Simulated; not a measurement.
Consider MgWSe2O (heterobilayer).

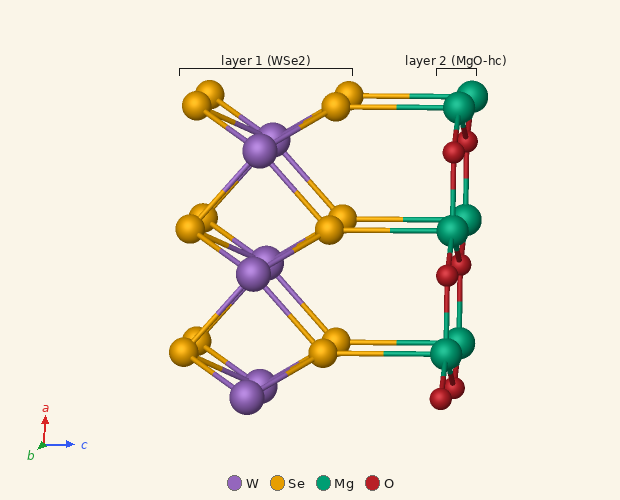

The structure (tungsten purple, selenium orange, magnesium teal, oxygen red). 3×2×1 cells are drawn.

The cell holds 5 atoms: 1 W, 2 Se, 1 Mg and 1 O. Cell: a = 3.257 Å, b = 3.257 Å, c = 35.800 Å, α = 90.0°, β = 90.0°, γ = 120.0°. Regions: layer 1 (WSe2), 3 atoms (1 W and 2 Se); layer 2 (MgO-hc), 2 atoms (1 Mg and 1 O). Vacuum lies along c.

```xyz
5
Lattice="3.2572 0.0000 0.0000 -1.6286 2.8208 0.0000 0.0000 0.0000 35.8000" Properties=species:S:1:pos:R:3
W     0.0000    1.8806   16.4115
Se    1.6286    0.9403   18.0808
Se    1.6286    0.9403   14.7383
Mg    1.6286    0.9403   21.0349
O     0.0000    1.8806   21.0617
```

The structure was relaxed with PBEsol-D3(BJ). The runs that relaxed it are not among those shown. Spin-orbit coupling is left out unless a run names it. PAW set soft_2, made with PBE.

Gaps computed with an electronic-structure code without a self-energy: PBEsol 1.72 eV and HSE06 2.23 eV.

Q: Estimate the G0W0@PBEsol gap with 6×6×1 mesh, 485 empty bands, screening to 75 eV, default PAW files.

About 2.35 eV: on its mesh the run moves the gap from 1.72 eV by +0.63 eV. Among the scalar-relativistic levels given, HSE06 is nearest (−0.12 eV). Bands and cutoff are finite, so the gap is not at the basis limit. The miss can reach some tenths of an eV and take either sign; the mesh is an error of its own. The mesh in the plane is coarse for a sheet; gap and any exciton binding can still move on denser ones. The many-body steps are scalar-relativistic: spin-orbit coupling is not in them.

Run times and hardware (MgWSe2O, 5 atoms, k-mesh 6×6×1, cutoff 420 eV), all on 4 threads of Arm Neoverse V1, shared host:

| run | level | empty bands | screening cutoff | frequencies | wall time |
| --- | --- | --- | --- | --- | --- |
| SCF and bands | PBEsol | – | – | – | 7 s |
| G0W0 | PBEsol | 485 | 75 eV | contour deformation | 6.2 min |
| SCF and bands | HSE06 | – | – | – | 1.9 min |

[Paths, hosts, dates, memory and timing lines, banners, echoed tables and standing remarks are left out of the program output.]

[Logs are printed without paths, hosts, clocks, repeated set-up lines and the standing remarks that a program may print on its own settings, such as how far it seeks lower states.]

[Runs of the session that timed out or met a known fault of the program may be left out.]

[Cells called generated may have been cut or substituted from an entry of the Crystallography Open Database or the Materials Project.]

[Hosts, paths, dates, database ids (printed as entryN), source tags and the programs' standing remarks are cut or masked in the printed files.]
